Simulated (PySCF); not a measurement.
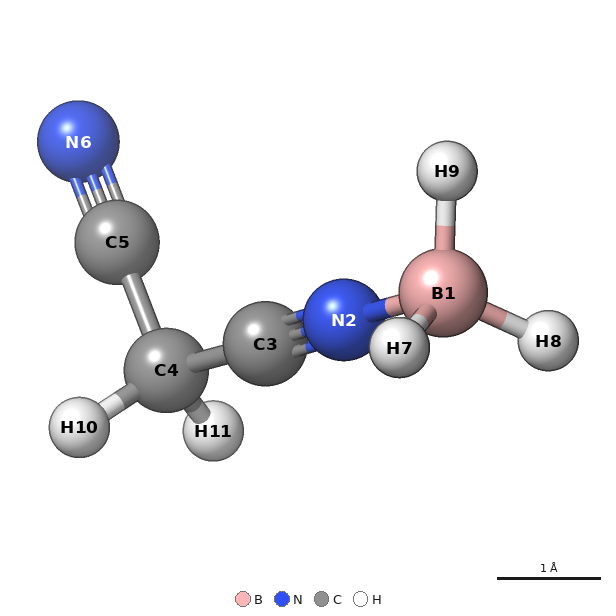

The view is orthographic, and the bar gives the scale. Computed geometry: GFN2-xTB optimisation. No frequency run is at hand to confirm it as a minimum.

Give an XYZ file in the frame of the picture: x to the right, y up, z towards the viewer, origin at the mean of the atomic positions.

```xyz
11
C3H5BN2
B    1.57   0.19   1.70
N    0.61  -0.08   0.65
C   -0.16  -0.31  -0.17
C   -1.13  -0.57  -1.21
C   -1.61   0.68  -1.77
N   -1.99   1.66  -2.20
H    1.15  -0.35   2.68
H    2.60  -0.28   1.32
H    1.61   1.37   1.81
H   -1.98  -1.13  -0.80
H   -0.67  -1.17  -2.01
```

Timing: the TDDFT PBE0/def2-SVPD run behind this (11 atoms in its input) needed 22 s of wall time on one thread (processor not recorded).
